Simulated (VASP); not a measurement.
# Ag(110): what the settings do to the work function, part 4 of 5

Aim: find which settings matter for a slab model of Ag(110), and what they cost.

VASP 6.6.1, plane waves and PAW; the level of theory is named at each step.

So far, highest filled level below the vacuum (eV): step 2 (the base run) 4.22; step 3 (another mesh, mesh points along a 3, k-mesh 3×3×1) 4.17; step 11 (a lower cutoff, ENCUT 210) 4.25.

## Step 12: A lower cutoff, ENCUT 280

Level of this step: PBEsol; plane waves and PAW (Ag) (VASP).

INCAR

```
SYSTEM = Ag
PREC = Normal
ENCUT = 280
EDIFF = 1E-06
NELM = 120
ISMEAR = 1
SIGMA = 0.1
LREAL = .FALSE.
ALGO = Normal
GGA = PS
NBANDS = 47
LORBIT = 11
LWAVE = .FALSE.
LCHARG = .FALSE.
KPAR = 4
IDIPOL = 3
LDIPOL = .TRUE.
DIPOL = 0.5 0.5 0.5
LVHAR = .TRUE.
LVACPOTAV = .TRUE.
```

POSCAR

```
Ag
1.0
    4.0900000000      0.0000000000      0.0000000000
    0.0000000000      2.8920667351      0.0000000000
    0.0000000000      0.0000000000     26.6762002052
Ag
7
Direct
    0.0000000000      0.0000000000      0.3373793843
    0.5000000000      0.5000000000      0.3915862562
    0.0000000000      0.0000000000      0.4457931281
    0.5000000000      0.5000000000      0.5000000000
    0.0000000000      0.0000000000      0.5542068719
    0.5000000000      0.5000000000      0.6084137438
    0.0000000000      0.0000000000      0.6626206157
```

KPOINTS

```
Automatic mesh
0
Gamma
6 9 1
0 0 0
```

PAW data sets: Ag (PBE family, release 64).

Command:

```
$ mpirun -np 4 vasp_std
```

Output:

```text
[... set-up lines as in an earlier step ...]
 entering main loop
       N       E                     dE             d eps       ncg     rms          rms(c)
DAV:   1     0.345888575894E+03    0.34589E+03   -0.26069E+04  2064   0.865E+02
DAV:   2    -0.117897787531E+02   -0.35768E+03   -0.34014E+03  2172   0.236E+02
DAV:   3    -0.233804513038E+02   -0.11591E+02   -0.11420E+02  2120   0.433E+01
DAV:   4    -0.235314902966E+02   -0.15104E+00   -0.15093E+00  2254   0.504E+00
[...]
DAV:  21    -0.214430540646E+02   -0.20465E-05   -0.56385E-08  1207   0.739E-04    0.179E-04
DAV:  22    -0.214430553681E+02   -0.13036E-05   -0.18991E-08  1235   0.797E-04    0.107E-04
DAV:  23    -0.214430562297E+02   -0.86158E-06   -0.11077E-08  1242   0.339E-04
 [... a notice as in an earlier step ...]

   1 F= -.21443056E+02 E0= -.21442291E+02  d E =-.229538E-02
 [... a notice as in an earlier step ...]
```

The job ended after 45 s (4 MPI ranks of AMD EPYC 7571, shared host; peak memory 0.76 GiB).

Parts of OUTCAR (step 12):

```text
  Total       -3.6853506     -4.3826377     -2.8563600      0.0000000      0.0000000      0.0000000
  in kB      -18.7125858    -22.2531025    -14.5033368      0.0000000      0.0000000      0.0000000
  external PRESSURE =     -18.4896750 kB  Pullay stress =       0.0000000 kB

 POSITION                                       TOTAL-FORCE (eV/Angst)
 -----------------------------------------------------------------------------------
      0.00000      0.00000      9.00000        -0.000000     -0.000000      0.492402
      2.04500      1.44603     10.44603         0.000000     -0.000000     -0.185072
      0.00000      0.00000     11.89207         0.000000     -0.000000     -0.010347
      2.04500      1.44603     13.33810         0.000000     -0.000000      0.000000
      0.00000      0.00000     14.78413         0.000000     -0.000000      0.010347
      2.04500      1.44603     16.23017         0.000000     -0.000000      0.185072
      0.00000      0.00000     17.67620         0.000000      0.000000     -0.492402
 -----------------------------------------------------------------------------------
    total drift:                                0.000000      0.000000      0.000000

  FREE ENERGIE OF THE ION-ELECTRON SYSTEM (eV)
  ---------------------------------------------------
  free  energy   TOTEN  =       -21.4430562297 eV

  energy  without entropy=      -21.4407608463  energy(sigma->0) =      -21.44229110

[... 1 part as in an earlier step ...]

[... 2 further parts left out ...]
[key lines of the parts left out:]
E-fermi :   0.4970
```

Numbers from this step:

```yaml
electronic_cycles: 23
free_energy_toten: -21.44 eV
energy_at_zero_smearing: -21.44 eV
fermi_energy: 0.497 eV
highest_filled_level_below_the_vacuum: 4.230 eV
```

Against the base run its depth below the vacuum changes by +0.01 eV and the energy by -9.7 meV an atom. The program printed no vacuum level, so the number is read from the planar average a third of the way across the gap.

## Step 13: Another smearing width, SIGMA 0.02

The width trades sharpness at the Fermi level against the mesh needed.

INCAR, as its differences from that of step 12:

```diff
@@ -2,3 +2,3 @@
 PREC = Normal
-ENCUT = 280
+ENCUT = 350
 EDIFF = 1E-06
@@ -6,3 +6,3 @@
 ISMEAR = 1
-SIGMA = 0.1
+SIGMA = 0.02
 LREAL = .FALSE.
```

POSCAR is that of step 12.

KPOINTS is that of step 12.

Command:

```
$ mpirun -np 4 vasp_std
```

Output:

```text
[... set-up lines as in an earlier step ...]
 entering main loop
       N       E                     dE             d eps       ncg     rms          rms(c)
DAV:   1     0.401245689078E+03    0.40125E+03   -0.28923E+04  1928   0.103E+03
DAV:   2    -0.864257176157E+01   -0.40989E+03   -0.38713E+03  2143   0.258E+02
DAV:   3    -0.232973905908E+02   -0.14655E+02   -0.14366E+02  2112   0.492E+01
DAV:   4    -0.235115577694E+02   -0.21417E+00   -0.21406E+00  2240   0.613E+00
[...]
DAV:  22    -0.213730332079E+02   -0.20423E-05   -0.39196E-08  1200   0.793E-04    0.121E-04
DAV:  23    -0.213730346241E+02   -0.14162E-05   -0.24080E-08  1228   0.443E-04    0.886E-05
DAV:  24    -0.213730351737E+02   -0.54965E-06   -0.98431E-09  1221   0.440E-04
 [... a notice as in an earlier step ...]

   1 F= -.21373035E+02 E0= -.21372859E+02  d E =-.527672E-03
```

The job ended after 69 s (4 MPI ranks; peak memory 0.92 GiB).

From OUTCAR (step 13):

```text
  Total       -4.2919455     -5.2238779     -3.7111089      0.0000000      0.0000000      0.0000000
  in kB      -21.7926072    -26.5245495    -18.8433750      0.0000000      0.0000000      0.0000000
  external PRESSURE =     -22.3868439 kB  Pullay stress =       0.0000000 kB

 POSITION                                       TOTAL-FORCE (eV/Angst)
 -----------------------------------------------------------------------------------
      0.00000      0.00000      9.00000         0.000000      0.000000      0.479038
      2.04500      1.44603     10.44603         0.000000     -0.000000     -0.197850
      0.00000      0.00000     11.89207         0.000000     -0.000000     -0.012575
      2.04500      1.44603     13.33810         0.000000     -0.000000      0.000000
      0.00000      0.00000     14.78413         0.000000     -0.000000      0.012575
      2.04500      1.44603     16.23017         0.000000     -0.000000      0.197850
      0.00000      0.00000     17.67620         0.000000     -0.000000     -0.479038
 -----------------------------------------------------------------------------------
    total drift:                                0.000000      0.000000      0.000000

  FREE ENERGIE OF THE ION-ELECTRON SYSTEM (eV)
  ---------------------------------------------------
  free  energy   TOTEN  =       -21.3730351737 eV

  energy  without entropy=      -21.3725075016  energy(sigma->0) =      -21.37285928

[... 2 parts as in an earlier step ...]

[... 1 further part left out ...]
[key lines of the parts left out:]
E-fermi :   0.4951
```

Numbers from this step:

```yaml
electronic_cycles: 24
free_energy_toten: -21.37 eV
energy_at_zero_smearing: -21.37 eV
fermi_energy: 0.4951 eV
vacuum_levels: 4.724, 4.724 eV
work_functions_of_the_upper_and_lower_face: 4.229, 4.229 eV
highest_filled_level_below_the_vacuum: 4.229 eV
```

Against the base run its depth below the vacuum changes by +0.01 eV and the energy by +0.2 meV an atom.

## Step 14: Another smearing width, SIGMA 0.4

INCAR, as its differences from that of step 13:

```diff
@@ -6,3 +6,3 @@
 ISMEAR = 1
-SIGMA = 0.02
+SIGMA = 0.4
 LREAL = .FALSE.
```

POSCAR is that of step 13.

KPOINTS is that of step 13.

Command:

```
$ mpirun -np 4 vasp_std
```

Output:

```text
[... set-up lines as in an earlier step ...]
 entering main loop
       N       E                     dE             d eps       ncg     rms          rms(c)
DAV:   1     0.401232088136E+03    0.40123E+03   -0.28923E+04  1928   0.103E+03
DAV:   2    -0.864344567175E+01   -0.40988E+03   -0.38705E+03  2143   0.258E+02
DAV:   3    -0.232953692465E+02   -0.14652E+02   -0.14364E+02  2112   0.492E+01
DAV:   4    -0.235091618081E+02   -0.21379E+00   -0.21368E+00  2240   0.613E+00
[...]
DAV:  22    -0.213846182063E+02   -0.16704E-05   -0.25492E-08  1214   0.491E-04    0.101E-04
DAV:  23    -0.213846192197E+02   -0.10135E-05   -0.17059E-08  1235   0.338E-04    0.632E-05
DAV:  24    -0.213846194985E+02   -0.27872E-06   -0.45006E-09  1177   0.181E-04
 [... a notice as in an earlier step ...]

   1 F= -.21384619E+02 E0= -.21379269E+02  d E =-.160501E-01
```

Elapsed: 69 s, on 4 MPI ranks; peak memory 0.91 GiB.

Parts of OUTCAR (step 14):

```text
  Total       -4.7108402     -5.1345971     -3.5523712     -0.0000000      0.0000000      0.0000000
  in kB      -23.9195699    -26.0712208    -18.0373753     -0.0000000      0.0000000      0.0000000
  external PRESSURE =     -22.6760553 kB  Pullay stress =       0.0000000 kB

 POSITION                                       TOTAL-FORCE (eV/Angst)
 -----------------------------------------------------------------------------------
      0.00000      0.00000      9.00000         0.000000     -0.000000      0.481831
      2.04500      1.44603     10.44603         0.000000     -0.000000     -0.215217
      0.00000      0.00000     11.89207         0.000000     -0.000000     -0.041081
      2.04500      1.44603     13.33810         0.000000     -0.000000     -0.000000
      0.00000      0.00000     14.78413         0.000000     -0.000000      0.041081
      2.04500      1.44603     16.23017         0.000000     -0.000000      0.215217
      0.00000      0.00000     17.67620         0.000000      0.000000     -0.481831
 -----------------------------------------------------------------------------------
    total drift:                               -0.000000      0.000000      0.000000

  FREE ENERGIE OF THE ION-ELECTRON SYSTEM (eV)
  ---------------------------------------------------
  free  energy   TOTEN  =       -21.3846194985 eV

  energy  without entropy=      -21.3685693577  energy(sigma->0) =      -21.37926945

[... 2 parts as in an earlier step ...]

[... 1 further part left out ...]
[key lines of the parts left out:]
E-fermi :   0.5075
```

This step gave:

| Quantity | Value |
| --- | --- |
| free energy (TOTEN) | -21.38 eV |
| energy at zero smearing | -21.38 eV |
| Fermi energy | 0.5075 eV |
| vacuum levels | 4.726, 4.726 eV |
| work functions of the upper and lower face | 4.218, 4.218 eV |
| highest filled level below the vacuum | 4.218 eV |

Against the base run its depth below the vacuum changes by -0.01 eV and the energy by -0.7 meV an atom.

## Step 15: Another level, functional LDA, disp none

This step: LDA; plane waves and PAW (Ag) (VASP 6.6.1).

Beside the numerical settings stands the choice of exchange and correlation.

INCAR, as its differences from that of step 14:

```diff
@@ -6,6 +6,6 @@
 ISMEAR = 1
-SIGMA = 0.4
+SIGMA = 0.1
 LREAL = .FALSE.
 ALGO = Normal
-GGA = PS
+GGA = CA
 NBANDS = 47
```

POSCAR is that of step 14.

KPOINTS is that of step 14.

Command:

```
$ mpirun -np 4 vasp_std
```

Output:

```text
[banner, memory and clock lines left out]
running    4 mpi-ranks, on    1 nodes
 distrk:  each k-point on    1 cores,    4 groups
 distr:  one band on    1 cores,    1 groups

 POSCAR found type information on POSCAR Ag
 POSCAR found :  1 types and       7 ions
 [... a notice as in an earlier step ...]

 LDA part: xc-table for (Slater(with rela. corr.)+CA(PZ))
 , standard interpolation
 POSCAR, INCAR and KPOINTS ok, starting setup
 FFT: planning ... GRIDC
 FFT: planning ... GRID_SOFT
 FFT: planning ... GRID
 WAVECAR not read
 entering main loop
       N       E                     dE             d eps       ncg     rms          rms(c)
DAV:   1     0.400644945475E+03    0.40064E+03   -0.28855E+04  1912   0.103E+03
DAV:   2    -0.121575772892E+02   -0.41280E+03   -0.38961E+03  2143   0.259E+02
DAV:   3    -0.270957288985E+02   -0.14938E+02   -0.14577E+02  2112   0.496E+01
DAV:   4    -0.273269052473E+02   -0.23118E+00   -0.23100E+00  2255   0.632E+00
DAV:   5    -0.273311129156E+02   -0.42077E-02   -0.42072E-02  2211   0.829E-01    0.137E+01
DAV:   6    -0.246154886117E+02    0.27156E+01   -0.10690E+01  1957   0.200E+01    0.747E+00
DAV:   7    -0.245386134904E+02    0.76875E-01   -0.19859E-01  2015   0.307E+00    0.403E+00
DAV:   8    -0.245122459864E+02    0.26368E-01   -0.54331E-02  2007   0.354E+00    0.647E-01
DAV:   9    -0.245086302911E+02    0.36157E-02   -0.10995E-02  2081   0.163E+00    0.184E-01
DAV:  10    -0.245085793183E+02    0.50973E-04   -0.26762E-03  2057   0.549E-01    0.468E-02
DAV:  11    -0.245086154641E+02   -0.36146E-04   -0.31785E-04  2038   0.197E-01    0.326E-02
DAV:  12    -0.245087626192E+02   -0.14716E-03   -0.12585E-04  1990   0.980E-02    0.199E-02
DAV:  13    -0.245088713696E+02   -0.10875E-03   -0.47003E-05  1993   0.830E-02    0.118E-02
DAV:  14    -0.245091142226E+02   -0.24285E-03   -0.83803E-05  1936   0.556E-02    0.794E-03
DAV:  15    -0.245092199509E+02   -0.10573E-03   -0.13457E-05  1972   0.325E-02    0.528E-03
DAV:  16    -0.245092939116E+02   -0.73961E-04   -0.41616E-06  1398   0.780E-03    0.192E-03
DAV:  17    -0.245093287109E+02   -0.34799E-04   -0.11835E-06  1316   0.324E-03    0.193E-03
DAV:  18    -0.245093572540E+02   -0.28543E-04   -0.23444E-06  1290   0.608E-03    0.117E-03
DAV:  19    -0.245093613003E+02   -0.40462E-05   -0.29478E-07  1316   0.331E-03    0.356E-04
DAV:  20    -0.245093643150E+02   -0.30147E-05   -0.18186E-07  1246   0.277E-03    0.282E-04
DAV:  21    -0.245093667272E+02   -0.24123E-05   -0.69576E-08  1221   0.107E-03    0.209E-04
DAV:  22    -0.245093680036E+02   -0.12764E-05   -0.19051E-08  1228   0.474E-04    0.117E-04
DAV:  23    -0.245093690563E+02   -0.10527E-05   -0.19190E-08  1214   0.468E-04    0.568E-05
DAV:  24    -0.245093692560E+02   -0.19978E-06   -0.27296E-09  1143   0.145E-04
 [... a notice as in an earlier step ...]

   1 F= -.24509369E+02 E0= -.24508578E+02  d E =-.237253E-02
```

Wall time 65 s (4 MPI ranks); peak memory 0.85 GiB; 4.2 min of CPU time.

Parts of OUTCAR (step 15):

```text
   NELECT =      77.0000    total number of electrons

 E-fermi :   0.2384

 k-point     1 :       0.0000    0.0000    0.0000
  band No.  band energies     occupation
    ...
     35      -2.6875      2.00000
     36      -2.5911      2.00000
     37      -2.5060      2.00000
     38      -2.4751      2.00000
     39      -1.1226      2.00000
     40       0.6675     -0.00000
     41       2.4324      0.00000
     42       2.6147      0.00000
     43       4.0698      0.00000
     44       4.2862      0.00000
    ...

  Total       -7.3039635     -8.4317630     -6.2388427     -0.0000000      0.0000000      0.0000000
  in kB      -37.0863072    -42.8127761    -31.6780931     -0.0000000      0.0000000      0.0000000
  external PRESSURE =     -37.1923922 kB  Pullay stress =       0.0000000 kB

 POSITION                                       TOTAL-FORCE (eV/Angst)
 -----------------------------------------------------------------------------------
      0.00000      0.00000      9.00000        -0.000000     -0.000000      0.754737
      2.04500      1.44603     10.44603        -0.000000     -0.000000     -0.154632
      0.00000      0.00000     11.89207         0.000000     -0.000000     -0.013817
      2.04500      1.44603     13.33810        -0.000000     -0.000000      0.000000
      0.00000      0.00000     14.78413         0.000000     -0.000000      0.013817
      2.04500      1.44603     16.23017        -0.000000     -0.000000      0.154632
      0.00000      0.00000     17.67620        -0.000000      0.000000     -0.754737
 -----------------------------------------------------------------------------------
    total drift:                               -0.000000      0.000000      0.000000

  FREE ENERGIE OF THE ION-ELECTRON SYSTEM (eV)
  ---------------------------------------------------
  free  energy   TOTEN  =       -24.5093692560 eV

  energy  without entropy=      -24.5069967306  energy(sigma->0) =      -24.50857841

 vacuum level on the upper side and lower side of the slab         4.764         4.764

[... 9 parts as in an earlier step ...]

[... 9 further parts left out ...]
```

The PAW data sets were made with PBE, though LDA sets exist; this is a small mismatch.

This step gave:

```
free energy (TOTEN)                        : -24.51 eV
energy at zero smearing                    : -24.51 eV
Fermi energy                               : 0.2384 eV
vacuum levels                              : 4.764, 4.764 eV
work functions of the upper and lower face : 4.526, 4.526 eV
highest filled level below the vacuum      : 4.526 eV
```

Force by atom:

```
atom  x (eV/Å)  y (eV/Å)  z (eV/Å)   size
 Ag1     0.000     0.000     0.755  0.755
 Ag2     0.000     0.000    -0.155  0.155
 Ag3     0.000     0.000    -0.014  0.014
 Ag4     0.000     0.000     0.000  0.000
 Ag5     0.000     0.000     0.014  0.014
 Ag6     0.000     0.000     0.155  0.155
 Ag7     0.000     0.000    -0.755  0.755
```

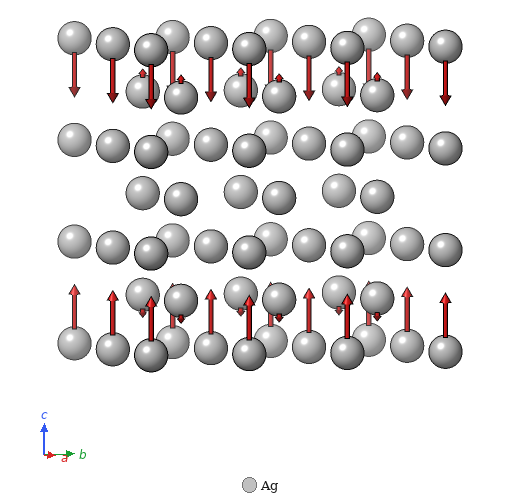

Force as arrows, the longest 0.755 eV/Å. 2×3×1 cells are drawn. Some periodic images of atoms are drawn too.

Against the base run its depth below the vacuum changes by +0.30 eV.

## Step 16: Another level, functional PBE, disp none

This step: PBE; plane waves and PAW (Ag) (VASP 6.6.1).

INCAR, as its differences from that of step 15:

```diff
@@ -9,3 +9,3 @@
 ALGO = Normal
-GGA = CA
+GGA = PE
 NBANDS = 47
```

POSCAR is that of step 15.

KPOINTS is that of step 15.

Command:

```
$ mpirun -np 4 vasp_std
```

Output:

```text
[banner, memory and clock lines left out]
running    4 mpi-ranks, on    1 nodes
[...]
LDA part: xc-table for (Slater+PW92), standard interpolation
 POSCAR, INCAR and KPOINTS ok, starting setup
[...]
entering main loop
       N       E                     dE             d eps       ncg     rms          rms(c)
DAV:   1     0.403818009507E+03    0.40382E+03   -0.28969E+04  1928   0.103E+03
DAV:   2    -0.433427996401E+01   -0.40815E+03   -0.38501E+03  2135   0.258E+02
DAV:   3    -0.190493857694E+02   -0.14715E+02   -0.14425E+02  2120   0.490E+01
DAV:   4    -0.192536331851E+02   -0.20425E+00   -0.20413E+00  2232   0.599E+00
[...]
DAV:  21    -0.177074071541E+02   -0.19655E-05   -0.46665E-08  1193   0.575E-04    0.161E-04
DAV:  22    -0.177074085892E+02   -0.14351E-05   -0.21655E-08  1200   0.445E-04    0.756E-05
DAV:  23    -0.177074092871E+02   -0.69792E-06   -0.11997E-08  1242   0.332E-04
 [... a notice as in an earlier step ...]

   1 F= -.17707409E+02 E0= -.17706901E+02  d E =-.152631E-02
```

Wall time 65 s (4 MPI ranks); peak memory 0.91 GiB.

Parts of OUTCAR (step 16):

```text
  Total        0.6081659      0.0437484      0.6181165      0.0000000      0.0000000      0.0000000
  in kB        3.0879985      0.2221353      3.1385232      0.0000000      0.0000000      0.0000000
  external PRESSURE =       2.1495523 kB  Pullay stress =       0.0000000 kB

 POSITION                                       TOTAL-FORCE (eV/Angst)
 -----------------------------------------------------------------------------------
      0.00000      0.00000      9.00000        -0.000000      0.000000      0.058046
      2.04500      1.44603     10.44603         0.000000      0.000000     -0.319142
      0.00000      0.00000     11.89207         0.000000      0.000000     -0.012635
      2.04500      1.44603     13.33810         0.000000      0.000000      0.000000
      0.00000      0.00000     14.78413         0.000000      0.000000      0.012635
      2.04500      1.44603     16.23017         0.000000      0.000000      0.319142
      0.00000      0.00000     17.67620        -0.000000      0.000000     -0.058046
 -----------------------------------------------------------------------------------
    total drift:                                0.000000      0.000000      0.000000

  FREE ENERGIE OF THE ION-ELECTRON SYSTEM (eV)
  ---------------------------------------------------
  free  energy   TOTEN  =       -17.7074092871 eV

  energy  without entropy=      -17.7058829815  energy(sigma->0) =      -17.70690052

[... 2 parts as in an earlier step ...]

[... 1 further part left out ...]
[key lines of the parts left out:]
E-fermi :   0.6619
```

Against the base run its depth below the vacuum changes by -0.12 eV.

(Continued in part 5 of 5.)

[Lines on the potential files, build, host, timing and source positions are cut from VASP's logs without a mark.]

[Logs are printed without paths, hosts, clocks, repeated set-up lines and the standing remarks that a program may print on its own settings, such as how far it seeks lower states.]

[Hosts, paths, dates, database ids (printed as entryN), source tags and the programs' standing remarks are cut or masked in the printed files.]

[Runs that stopped without an error message from VASP are left out.]

[In band tables of VASP the shares of atoms and orbitals are scaled to a sum of 1 inside the atoms' spheres.]
